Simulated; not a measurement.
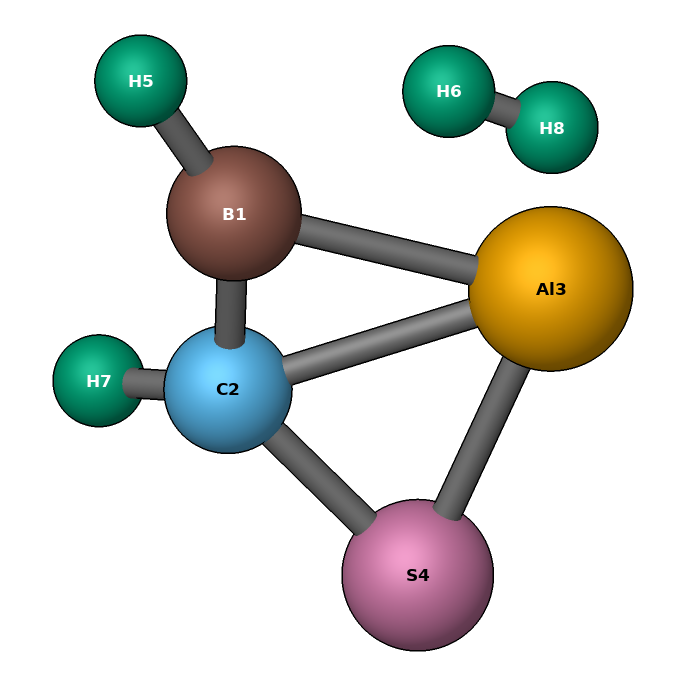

The questions are on Mulliken charges. The computed structure is the end point of a PBE0-D4/def2-TZVP optimisation. No frequency run is at hand to confirm it as a minimum. Level of theory: RKS PBE0-D4/def2-TZVP.

List the Mulliken charges.

```json
{"atom": "B1", "value (e)": "−0.19"}
{"atom": "C2", "value (e)": "−0.08"}
{"atom": "Al3", "value (e)": "0.11"}
{"atom": "S4", "value (e)": "−0.17"}
{"atom": "H5", "value (e)": "0.07"}
{"atom": "H6", "value (e)": "0.05"}
{"atom": "H7", "value (e)": "0.16"}
{"atom": "H8", "value (e)": "0.05"}
```

Mulliken values depend strongly on the basis set and can even reverse the polarity of a bond.

The PBE0-D4/def2-TZVP run behind this (8 atoms in its input) took 91 s of wall time on 2 threads of Arm Neoverse V2. The host was shared, and the program was a development build.
